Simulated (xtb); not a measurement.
**C2H6O2Si (SMILES O=CC[SiH2]O): GFN2-xTB (GBSA chcl3)**

Wanted: charged excitations of C2H6O2Si. 

The calculation is run with xtb 6.7.1.

2 further runs of the same task are left out: 2 set aside as unsound or not needed.

## Step 1: The structure to begin with

C2H6O2Si has 11 atoms, charge 0, and is taken as a singlet. SMILES: `O=CC[SiH2]O`. The shape was relaxed beforehand at GFN2-xTB. This is one conformer, not always the lowest.

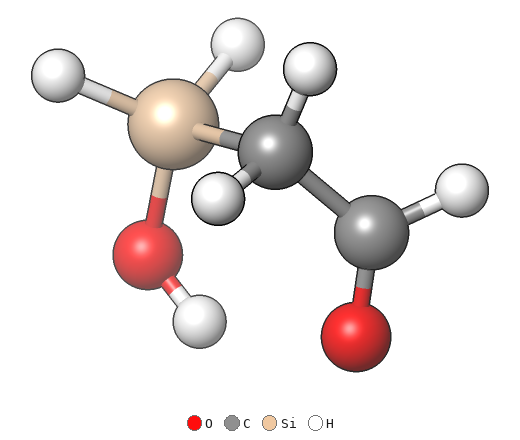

Viewed from a chosen angle; oxygen red, carbon grey, silicon light orange, hydrogen white.

## Step 2: Charged excitations at GFN2-xTB (GBSA chcl3)

Input file detailed.inp:

```
$scc
   guess=sad
   broydamp=0.8
$end
```

Input file mol.json:

```json
{
 "schema_name": "qcschema_molecule",
 "schema_version": 2,
 "symbols": [
  "O",
  "C",
  "C",
  "Si",
  "O",
  "H",
  "H",
  "H",
  "H",
  "H",
  "H"
 ],
 "geometry": [
  0.55484249,
  3.7825703,
  -0.47970698,
  -1.09071212,
  2.49264324,
  0.45421457,
  -0.64435881,
  0.09131157,
  1.75706735,
  0.46868987,
  -2.22103291,
  -0.85965531,
  2.61007083,
  -0.76239111,
  -2.45923289,
  -3.09731781,
  3.0352592,
  0.22516087,
  0.9459969,
  0.26280421,
  3.04899751,
  -2.29692431,
  -0.57995695,
  2.76168355,
  -1.70079131,
  -2.86582636,
  -2.44230094,
  1.64757662,
  -4.39283845,
  0.35039302,
  2.7268748,
  1.04955389,
  -2.3176924
 ],
 "molecular_charge": 0,
 "molecular_multiplicity": 1
}
```

Started as:

```bash
$ xtb mol.json --gfn2 --vomega --gbsa chcl3 --acc 0.1 -I detailed.inp > xtb.out
```

The program printed:

```text
* xtb version 6.7.1
[...]
      * Solvation model:               GBSA
        Solvent                        chcl3
[...]
        Solvent mass                       1.1938E+02 g/mol
[...]
          :  # basis functions                  32          :
[...]
          :  # electrons                        30          :
[...]
          :  Hamiltonian                  GFN2-xTB          :
[...]
          :  net charge                          0          :
          :  unpaired electrons                  0          :
[...]
   *** convergence criteria satisfied after 15 iterations ***
[...]
         ::                     SUMMARY                     ::
         :::::::::::::::::::::::::::::::::::::::::::::::::::::
         :: total energy             -17.239608603111 Eh    ::
         :: total w/o Gsasa/hb       -17.236238859416 Eh    ::
         :: gradient norm              0.020244085859 Eh/a0 ::
         :: HOMO-LUMO gap              3.778990597038 eV    ::
         ::.................................................::
         :: SCC energy               -17.405181829274 Eh    ::
         :: -> isotropic ES            0.069309178775 Eh    ::
         :: -> anisotropic ES          0.001013045063 Eh    ::
         :: -> anisotropic XC          0.001034555166 Eh    ::
         :: -> dispersion             -0.006209962818 Eh    ::
         :: -> Gsolv                  -0.009644347633 Eh    ::
         ::    -> Gelec               -0.006274603937 Eh    ::
         ::    -> Gsasa               -0.007476538470 Eh    ::
         ::    -> Ghb                  0.000000000000 Eh    ::
         ::    -> Gshift               0.004106794775 Eh    ::
[...]
        16        1.0000           -0.1479200              -4.0251 (HOMO)
        17                         -0.1101441              -2.9972 (LUMO)
[...]
     #   Z          covCN         q      C6AA      α(0)
     1   8 O        0.856    -0.702    28.772     7.192
     2   6 C        2.819     0.092    25.945     8.346
     3   6 C        3.697    -0.170    23.999     7.007
     4  14 Si       3.545     0.444   100.578    19.325
     5   8 O        1.575    -0.507    23.084     6.483
     6   1 H        0.922    -0.154     7.880     4.390
     7   1 H        0.925    -0.032     3.688     3.003
     8   1 H        0.925    -0.038     3.801     3.049
     9   1 H        0.919    -0.124     6.465     3.977
    10   1 H        0.920    -0.114     6.067     3.852
    11   1 H        0.811     0.304     0.707     1.321
[...]
     #   Z sym  total        # sym  WBO       # sym  WBO       # sym  WBO
 ---------------------------------------------------------------------------
     1   8 O    1.688 --     2 C    1.466
     2   6 C    3.694 --     1 O    1.466     3 C    1.071     6 H    0.918
                             4 Si   0.207
     3   6 C    3.966 --     2 C    1.071     8 H    0.998     7 H    0.983
                             4 Si   0.767
     4  14 Si   3.964 --     5 O    1.157     9 H    0.877    10 H    0.876
                             3 C    0.767     2 C    0.207
     5   8 O    2.150 --     4 Si   1.157    11 H    0.874
     6   1 H    0.976 --     2 C    0.918
     7   1 H    0.999 --     3 C    0.983
     8   1 H    0.999 --     3 C    0.998
     9   1 H    0.985 --     4 Si   0.877
    10   1 H    0.987 --     4 Si   0.876
[...]
molecular dipole:
                 x           y           z       tot (Debye)
 q only:       -0.110      -2.322       0.264
   full:       -0.262      -1.675       0.467       4.470
molecular quadrupole (traceless):
[...]
          | TOTAL ENERGY              -17.443772021152 Eh   |
          | GRADIENT NORM               0.181759482841 Eh/α |
          | HOMO-LUMO GAP               1.027935471016 eV   |
           -------------------------------------------------
[...]
```

Standard error:

```text
normal termination of xtb
```

It took 0.046 s on 1 thread of Intel Xeon Platinum 8488C (Sapphire Rapids), shared host.

## Step 3: Outcome

Level: GFN2-xTB (GBSA chcl3).

| quantity | value |
| --- | --- |
| total energy | -17.23961 Eh |
| dispersion energy | -16.30 kJ/mol |
| solvent term in the energy | -25.3 kJ/mol |
| vertical ionisation energy (program's own) | 7.34 eV |
| vertical electron affinity (program's own) | 0.71 eV |
